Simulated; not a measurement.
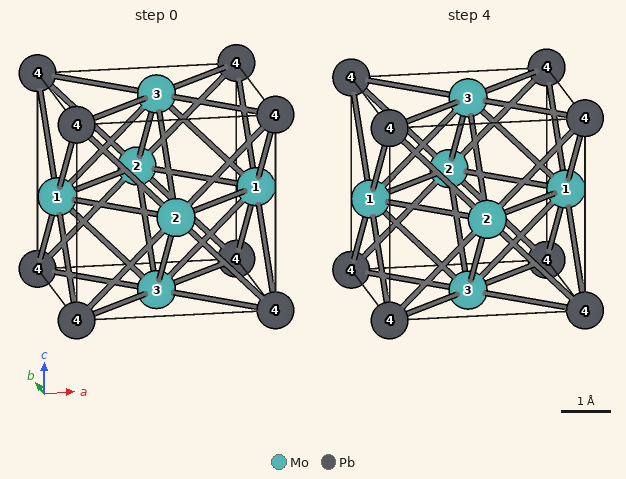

The structure of solid Mo3Pb (built on the Cu3Au (L1_2)_221 type) (coarse preliminary run) before (left) and after (right) a relaxation, at one scale.

A ball-and-stick model of the cell of the calculation, seen slightly off an axis.

Case: Cu3Au (L1_2) type (Pm-3m, No. 221).

The calculation used DFT PBE, scalar-relativistic, plane waves, PAW. (plane-wave cutoff 420 eV; k-point mesh 4 × 4 × 4; occupations gaussian; smearing width 0.1 eV; no spin polarisation; cell and atoms relaxed; force threshold 0.04 eV/Å; at most 70 steps)

**What changed between the two?**

The atoms keep their places relative to the cell (all moves are under 0.005 Å). The volume changes by −5.1 %, with a = b = c 4.186 → 4.113 Å (−1.7 %). Near-neighbour distances that change, for instance: Mo1–Pb4 2.960 → 2.908 Å, Mo1–Mo2 2.960 → 2.908 Å. The space group stays Pm-3m (No. 221). Over 2 accepted moves (4 points after the start) the energy falls by 27.2 meV per atom. All forces vanish by symmetry, so only the cell relaxes. The pressure goes from −8.97 to 0.17 GPa. The line search rejected the trial step at point 1 of the run. At 1 point the geometry stayed and the basis and grid were re-selected for the new cell (energy shift of 0.2 meV per atom at most each time). Cost: 4.8 s on 1 thread of Intel(R) Xeon(R) 6975P-C (Granite Rapids), on a shared host, peak memory 0.37 GiB.

Limits of the set-up: the k-point mesh is coarse for a cell with partly filled bands.
